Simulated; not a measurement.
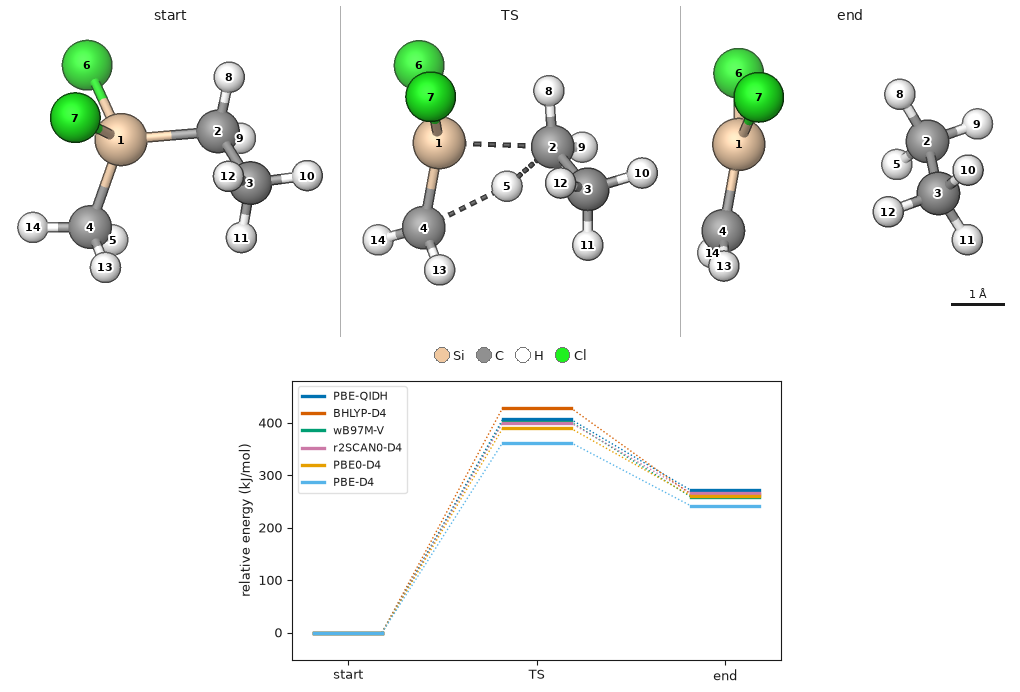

A reaction step of C3H8Cl2Si, with its energy diagram. Style: ball-and-stick. Shown at a tilt. Dashed sticks mark bonds that form or break.

Stationary points at PBE0-D4/def2-TZVP, single-point energies with PBE-QIDH, BHLYP-D4, wB97M-V, r2SCAN0-D4, PBE0-D4, PBE-D4 (def2-TZVPP where no basis is named). The energies are electronic, without zero-point or thermal terms, and both ends are the relaxed geometries reached downhill from the saddle, with any fragments still in contact.

Describe the step and its energetics.

Answer. Counted by bonded pieces, the start holds C₃H₈Cl₂Si and the end holds CH₂Cl₂Si + C₂H₆. From the start over the saddle to the end, a bond forms: C2–H5 (3.35 → 1.28 → 1.09 Å). Bonds break: Si1–C2 (1.86 → 2.16 → 3.61 Å), C4–H5 (1.09 → 1.77 → 3.67 Å). The saddle has one imaginary mode, 961i cm⁻¹. With PBE-QIDH the barrier is 406.7 kJ/mol from the start and 135.8 kJ/mol from the end, and the end lies 270.9 kJ/mol above the start.

```csv
level,barrier from the start (kJ/mol),barrier from the end (kJ/mol),the end less the start (kJ/mol)
PBE-QIDH,406.7,135.8,270.9
BHLYP-D4,428.7,165.4,263.3
wB97M-V,402.0,143.5,258.6
r2SCAN0-D4,400.1,134.2,265.9
PBE0-D4,389.6,128.9,260.7
PBE-D4,362.4,121.1,241.3
```

Timing: 20 timed runs behind this (inputs of 14 atoms) needed 14 s to 3.1 min of wall time each (median 17 s), on one NVIDIA H100 GPU, with 2 threads (processor not recorded). For example: BHLYP-D4/def2-TZVPP (3 runs), 14 to 17 s each; PBE0-D4/def2-TZVP vibrational analysis (2 runs), 2.1 to 3.1 min each. This isn't a like-for-like benchmark. Some GPUs were shared, so the times are rough. The program was a development build.
